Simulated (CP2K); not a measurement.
# Core excitations of Eigen cation, part 2 of 2

Wanted: line positions and strengths at the O K edge of Eigen cation.

CP2K 2026.2; core excitations of Eigen cation by linear-response TDDFT with core-valence separation.

So far. Step 2 (Geometry): The optimisation converged. Bond lengths (Å): O–H 0.974 to 1.038.

## (4) GW2X correction, O K edge

Level of this step: core excitations by linear-response TDDFT with core-valence separation, all-electron GAPW, PBEh(45%), GW2X correction of the core level (CP2K).

Changed: GW2X switched on. The orbitals of the earlier run with this functional and basis are copied in, so most of the SCF is skipped.

run.inp reads:

```
&GLOBAL
  PROJECT mol
  RUN_TYPE ENERGY
  PRINT_LEVEL LOW
  PREFERRED_DIAG_LIBRARY SCALAPACK
&END GLOBAL
&FORCE_EVAL
  &DFT
    BASIS_SET_FILE_NAME EMSL_BASIS_SETS
    POTENTIAL_FILE_NAME POTENTIAL
    AUTO_BASIS RI_XAS MEDIUM
    CHARGE 1
    &MGRID
      CUTOFF 300
      REL_CUTOFF 50
      NGRIDS 5
    &END MGRID
    &QS
      METHOD GAPW
    &END QS
    &POISSON
      PERIODIC NONE
      PSOLVER WAVELET
    &END POISSON
    &SCF
      SCF_GUESS RESTART
      EPS_SCF 1.0E-07
      MAX_SCF 60
    &END SCF
    &XC
      &XC_FUNCTIONAL
        &HYB_GGA_XC_PBEH
          _BETA 0.45
        &END HYB_GGA_XC_PBEH
      &END XC_FUNCTIONAL
      &HF
        FRACTION 0.45
        &MEMORY
          MAX_MEMORY 4800
        &END MEMORY
      &END HF
    &END XC
    &XAS_TDP
      &DONOR_STATES
        DEFINE_EXCITED BY_INDEX
        ATOM_LIST 1 2 3 4
        STATE_TYPES 1s 1s 1s 1s
        N_SEARCH 4
        LOCALIZE
      &END DONOR_STATES
      TAMM_DANCOFF T
      N_EXCITED 24
      GRID O 150 200
      &KERNEL
        RI_REGION 3
        &XC_FUNCTIONAL
          &HYB_GGA_XC_PBEH
            _BETA 0.45
          &END HYB_GGA_XC_PBEH
        &END XC_FUNCTIONAL
        &EXACT_EXCHANGE
          FRACTION 0.45
        &END EXACT_EXCHANGE
      &END KERNEL
      &GW2X
      &END GW2X
    &END XAS_TDP
    &LOCALIZE
    &END LOCALIZE
  &END DFT
  &SUBSYS
    &CELL
      ABC 14 14 14
      PERIODIC NONE
    &END CELL
    &TOPOLOGY
      &CENTER_COORDINATES
      &END CENTER_COORDINATES
    &END TOPOLOGY
    &COORD
      O     0.736524    0.373432    0.202096
      O    -0.058271    0.920050   -2.128090
      O     0.831310   -2.196590    0.373359
      O    -1.304890    1.005990    1.620807
      H     0.815979   -0.645628    0.327133
      H     0.484672    0.563073   -0.787318
      H    -0.054858    0.693977    0.780159
      H    -0.269983    0.247147   -2.799552
      H     0.359227    1.657083   -2.609027
      H     0.165220   -2.715672    0.859049
      H     1.671761   -2.679010    0.473603
      H    -2.147953    1.288486    1.224180
      H    -1.228737    1.487663    2.463601
    &END COORD
    &KIND O
      BASIS_SET aug-cc-pVDZ
      POTENTIAL ALL
    &END KIND
    &KIND H
      BASIS_SET aug-cc-pVDZ
      POTENTIAL ALL
    &END KIND
  &END SUBSYS
&END FORCE_EVAL
```

On the command line:

```console
> OMP_NUM_THREADS=2 cp2k.psmp -i run.inp -o run.out
```

Numbers of over 12 decimals in the logs are rounded to 6 here.

The program printed:

```text
 [... SCF ...]
 Total energy:                                              -305.844140
 [...]
  # Start of calculations for donor state of type 1s for atom   2 of kind O
    The following localized MO(s) have been associated with the donor state(s)
    based on the overlap with the components of a minimal STO basis:
                                             Spin   MO index     overlap(sum)
                                                1          2          0.99794
    The next best overlap for spin 1 is 0.00000 for MO with index    1
    Mulliken population analysis retricted to the associated MO(s) yields:
                                                  Spin  MO index     charge
                                                     1         2      0.998
    - GW2X correction for donor MO with spin  1 and MO index    2:
                             iteration                convergence (eV)
                                     1                       17.029565
                                     2                        3.364224
                                     3                        0.052941
                                     4                        0.000012
      Final GW2X shift for this donor MO (eV):   6.058585
    Calculations done:
    First singlet XAS excitation energy (eV):                537.067122
    Ionization potentials for XPS (GW2X):                    544.644237
  # Start of calculations for donor state of type 1s for atom   3 of kind O
    The following localized MO(s) have been associated with the donor state(s)
    based on the overlap with the components of a minimal STO basis:
                                             Spin   MO index     overlap(sum)
                                                1          4          0.99795
    The next best overlap for spin 1 is 0.00000 for MO with index    1
    Mulliken population analysis retricted to the associated MO(s) yields:
                                                  Spin  MO index     charge
                                                     1         4      0.998
    - GW2X correction for donor MO with spin  1 and MO index    4:
                             iteration                convergence (eV)
[...]
Final GW2X shift for this donor MO (eV):   6.046912
    Calculations done:
    First singlet XAS excitation energy (eV):                536.953204
    Ionization potentials for XPS (GW2X):                    544.410985
  # Computing the RI 3-center Exchange integrals for batch    2(/   2) of 2 atoms of kind: O
  # Start of calculations for donor state of type 1s for atom   1 of kind O
    The following localized MO(s) have been associated with the donor state(s)
    based on the overlap with the components of a minimal STO basis:
                                             Spin   MO index     overlap(sum)
                                                1          1          0.99658
    The next best overlap for spin 1 is 0.00000 for MO with index    1
    Mulliken population analysis retricted to the associated MO(s) yields:
                                                  Spin  MO index     charge
                                                     1         1      0.997
    - GW2X correction for donor MO with spin  1 and MO index    1:
                             iteration                convergence (eV)
[...]
Final GW2X shift for this donor MO (eV):   5.976552
    Calculations done:
    First singlet XAS excitation energy (eV):                538.672095
    Ionization potentials for XPS (GW2X):                    545.165697
  # Start of calculations for donor state of type 1s for atom   4 of kind O
    The following localized MO(s) have been associated with the donor state(s)
    based on the overlap with the components of a minimal STO basis:
                                             Spin   MO index     overlap(sum)
                                                1          3          0.99793
    The next best overlap for spin 1 is 0.00000 for MO with index    1
    Mulliken population analysis retricted to the associated MO(s) yields:
                                                  Spin  MO index     charge
                                                     1         3      0.998
    - GW2X correction for donor MO with spin  1 and MO index    3:
                             iteration                convergence (eV)
[...]
3                        0.054040
                                     4                        0.000012
      Final GW2X shift for this donor MO (eV):   6.051335
    Calculations done:
    First singlet XAS excitation energy (eV):                536.975645
    Ionization potentials for XPS (GW2X):                    544.458660
  !===========================================================================!
  !     End of TDDFPT driven X-rays absorption spectroscopy calculations      !
  !===========================================================================!
 ENERGY| Total FORCE_EVAL ( QS ) energy [hartree]           -304.534479
```

Wall time 29 s (2 threads of Arm Neoverse V1, shared host); peak memory 1.9 GiB; 52 s of CPU time.

The closing ENERGY line (-304.534 Ha) differs from the SCF total energy (-305.844 Ha); it is printed after the GW2X step and isn't used here.

Against PBEh(45%) in aug-cc-pVDZ, the leading lines move by +5.98 eV (O1, to 539.89), +6.05 eV (O2, to 538.50), +6.05 eV (O3, to 538.40) and +6.05 eV (O4, to 538.42).

| atom | GW2X shift (eV) | core ionisation energy (eV) | leading line (eV) | term value (eV) |
| --- | --- | --- | --- | --- |
| O1 | 5.98 | 545.17 | 539.89 | 5.28 |
| O2 | 6.06 | 544.64 | 538.50 | 6.14 |
| O3 | 6.05 | 544.41 | 538.40 | 6.01 |
| O4 | 6.05 | 544.46 | 538.42 | 6.04 |

## (5) Another functional, O K edge

Changed: functional from PBEh(45%) to PBE.

run.inp reads:

```
&GLOBAL
  PROJECT mol
  RUN_TYPE ENERGY
  PRINT_LEVEL LOW
  PREFERRED_DIAG_LIBRARY SCALAPACK
&END GLOBAL
&FORCE_EVAL
  &DFT
    BASIS_SET_FILE_NAME EMSL_BASIS_SETS
    POTENTIAL_FILE_NAME POTENTIAL
    AUTO_BASIS RI_XAS MEDIUM
    CHARGE 1
    &MGRID
      CUTOFF 300
      REL_CUTOFF 50
      NGRIDS 5
    &END MGRID
    &QS
      METHOD GAPW
    &END QS
    &POISSON
      PERIODIC NONE
      PSOLVER WAVELET
    &END POISSON
    &SCF
      SCF_GUESS ATOMIC
      EPS_SCF 1.0E-07
      MAX_SCF 60
    &END SCF
    &XC
      &XC_FUNCTIONAL
        &PBE
        &END PBE
      &END XC_FUNCTIONAL
    &END XC
    &XAS_TDP
      &DONOR_STATES
        DEFINE_EXCITED BY_INDEX
        ATOM_LIST 1 2 3 4
        STATE_TYPES 1s 1s 1s 1s
        N_SEARCH 4
        LOCALIZE
      &END DONOR_STATES
      TAMM_DANCOFF T
      N_EXCITED 24
      GRID O 150 200
      &KERNEL
        RI_REGION 3
        &XC_FUNCTIONAL
          &PBE
          &END PBE
        &END XC_FUNCTIONAL
      &END KERNEL
    &END XAS_TDP
    &LOCALIZE
    &END LOCALIZE
  &END DFT
  &SUBSYS
    &CELL
      ABC 14 14 14
      PERIODIC NONE
    &END CELL
    &TOPOLOGY
      &CENTER_COORDINATES
      &END CENTER_COORDINATES
    &END TOPOLOGY
    &COORD
      O     0.736524    0.373432    0.202096
      O    -0.058271    0.920050   -2.128090
      O     0.831310   -2.196590    0.373359
      O    -1.304890    1.005990    1.620807
      H     0.815979   -0.645628    0.327133
      H     0.484672    0.563073   -0.787318
      H    -0.054858    0.693977    0.780159
      H    -0.269983    0.247147   -2.799552
      H     0.359227    1.657083   -2.609027
      H     0.165220   -2.715672    0.859049
      H     1.671761   -2.679010    0.473603
      H    -2.147953    1.288486    1.224180
      H    -1.228737    1.487663    2.463601
    &END COORD
    &KIND O
      BASIS_SET aug-cc-pVDZ
      POTENTIAL ALL
    &END KIND
    &KIND H
      BASIS_SET aug-cc-pVDZ
      POTENTIAL ALL
    &END KIND
  &END SUBSYS
&END FORCE_EVAL
```

The program printed:

```text
 [... SCF ...]
 Total energy:                                              -305.833898
 [...]
  # Start of calculations for donor state of type 1s for atom   2 of kind O
    The following localized MO(s) have been associated with the donor state(s)
    based on the overlap with the components of a minimal STO basis:
                                             Spin   MO index     overlap(sum)
                                                1          2          0.99723
[...]
Mulliken population analysis retricted to the associated MO(s) yields:
                                                  Spin  MO index     charge
                                                     1         3      0.998
    Calculations done:
    First singlet XAS excitation energy (eV):                511.103518
  !===========================================================================!
  !     End of TDDFPT driven X-rays absorption spectroscopy calculations      !
  !===========================================================================!
 ENERGY| Total FORCE_EVAL ( QS ) energy [hartree]           -305.833898
```

Run time: 54 s. Hardware: 2 threads; peak memory 1.4 GiB.

For O1, O2, O3 and O4 the rule picks another line of the list in the two runs, so no shift is given.

## (6) Another basis, O K edge

Changed: basis from aug-cc-pVDZ to 6-311G**.

run.inp reads:

```
&GLOBAL
  PROJECT mol
  RUN_TYPE ENERGY
  PRINT_LEVEL LOW
  PREFERRED_DIAG_LIBRARY SCALAPACK
&END GLOBAL
&FORCE_EVAL
  &DFT
    BASIS_SET_FILE_NAME EMSL_BASIS_SETS
    POTENTIAL_FILE_NAME POTENTIAL
    AUTO_BASIS RI_XAS MEDIUM
    CHARGE 1
    &MGRID
      CUTOFF 300
      REL_CUTOFF 50
      NGRIDS 5
    &END MGRID
    &QS
      METHOD GAPW
    &END QS
    &POISSON
      PERIODIC NONE
      PSOLVER WAVELET
    &END POISSON
    &SCF
      SCF_GUESS ATOMIC
      EPS_SCF 1.0E-07
      MAX_SCF 60
    &END SCF
    &XC
      &XC_FUNCTIONAL
        &HYB_GGA_XC_PBEH
          _BETA 0.45
        &END HYB_GGA_XC_PBEH
      &END XC_FUNCTIONAL
      &HF
        FRACTION 0.45
        &MEMORY
          MAX_MEMORY 4800
        &END MEMORY
      &END HF
    &END XC
    &XAS_TDP
      &DONOR_STATES
        DEFINE_EXCITED BY_INDEX
        ATOM_LIST 1 2 3 4
        STATE_TYPES 1s 1s 1s 1s
        N_SEARCH 4
        LOCALIZE
      &END DONOR_STATES
      TAMM_DANCOFF T
      N_EXCITED 24
      GRID O 150 200
      &KERNEL
        RI_REGION 3
        &XC_FUNCTIONAL
          &HYB_GGA_XC_PBEH
            _BETA 0.45
          &END HYB_GGA_XC_PBEH
        &END XC_FUNCTIONAL
        &EXACT_EXCHANGE
          FRACTION 0.45
        &END EXACT_EXCHANGE
      &END KERNEL
    &END XAS_TDP
    &LOCALIZE
    &END LOCALIZE
  &END DFT
  &SUBSYS
    &CELL
      ABC 14 14 14
      PERIODIC NONE
    &END CELL
    &TOPOLOGY
      &CENTER_COORDINATES
      &END CENTER_COORDINATES
    &END TOPOLOGY
    &COORD
      O     0.736524    0.373432    0.202096
      O    -0.058271    0.920050   -2.128090
      O     0.831310   -2.196590    0.373359
      O    -1.304890    1.005990    1.620807
      H     0.815979   -0.645628    0.327133
      H     0.484672    0.563073   -0.787318
      H    -0.054858    0.693977    0.780159
      H    -0.269983    0.247147   -2.799552
      H     0.359227    1.657083   -2.609027
      H     0.165220   -2.715672    0.859049
      H     1.671761   -2.679010    0.473603
      H    -2.147953    1.288486    1.224180
      H    -1.228737    1.487663    2.463601
    &END COORD
    &KIND O
      BASIS_SET 6-311G**
      POTENTIAL ALL
    &END KIND
    &KIND H
      BASIS_SET 6-311G**
      POTENTIAL ALL
    &END KIND
  &END SUBSYS
&END FORCE_EVAL
```

The program printed:

```text
 [... SCF ...]
 Total energy:                                              -305.885516
 [...]
  # Start of calculations for donor state of type 1s for atom   2 of kind O
    The following localized MO(s) have been associated with the donor state(s)
    based on the overlap with the components of a minimal STO basis:
                                             Spin   MO index     overlap(sum)
                                                1          2          0.99959
[...]
Mulliken population analysis retricted to the associated MO(s) yields:
                                                  Spin  MO index     charge
                                                     1         3      1.000
    Calculations done:
    First singlet XAS excitation energy (eV):                530.417213
  !===========================================================================!
  !     End of TDDFPT driven X-rays absorption spectroscopy calculations      !
  !===========================================================================!
 ENERGY| Total FORCE_EVAL ( QS ) energy [hartree]           -305.885516
```

Run time: 45 s. Hardware: 2 threads; peak memory 1.5 GiB.

Against PBEh(45%) in aug-cc-pVDZ, the leading lines move by -0.07 eV (O1, to 533.84), -0.55 eV (O2, to 531.90), -0.55 eV (O3, to 531.80) and -0.55 eV (O4, to 531.82); the strength of O1's goes from 0.0110 to 0.0166.

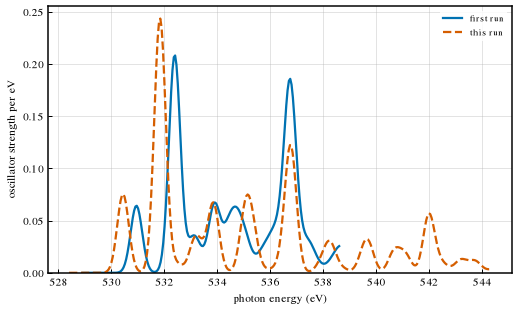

This run beside the first.

## (7) The O K edge level by level

| level | exact exchange (%) | O1 (eV) | O2 (eV) | O3 (eV) | O4 (eV) |
| --- | --- | --- | --- | --- | --- |
| PBE | 0 | 515.43 | 512.17 | 512.01 | 512.05 |
| PBEh(45%) | 45 | 533.91* | 532.45* | 532.35* | 532.37* |
| PBEh(45%) + GW2X | 45 | 539.89* | 538.50* | 538.40* | 538.42* |

Leading lines; a star marks one with a weaker line over the strength cut below it.

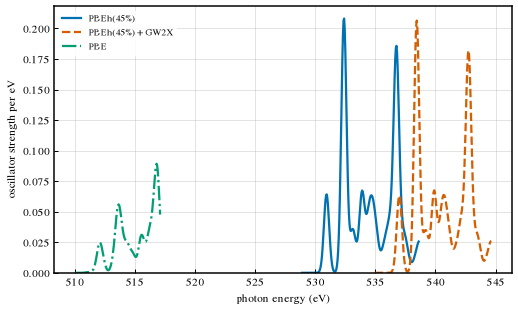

The spectrum at each level.

## (8) Outcome

* O 1s ionisation energy, PBEh(45%) + GW2X: O1 545.17, O2 544.64, O3 544.41 and O4 544.46 eV
* O K edge, leading lines, PBEh(45%) + GW2X: O1 539.89 eV, O2 538.50 eV, O3 538.40 eV and O4 538.42 eV

At PBEh(45%) + GW2X the leading lines run from O3 (bonded to 2 H, takes 1 H bond) to O1 (bonded to 3 H, gives 3 H bonds) over 1.49 eV. Lines are vertical, at one geometry, with no vibrational structure. GW2X ionisation energies and lines can be off by 1 to 2 eV either way, and a good line position may hide errors that cancel. These values hold no scalar relativity, about 0.4 eV for O 1s. Rydberg lines, and the discretised continuum above threshold, depend on the basis and the box. This is one low-energy arrangement of the cluster, relaxed without a dispersion correction; others exist. The ion (charge +1) is isolated, with no counter-ion or solvent.

[Banner, clock and machine lines of the logs are left out without a mark of their own.]

[Logs are printed without paths, hosts, clocks, repeated set-up lines and the standing remarks that a program may print on its own settings, such as how far it seeks lower states.]

[Hosts, paths, dates, database ids (printed as entryN), source tags and the programs' standing remarks are cut or masked in the printed files.]
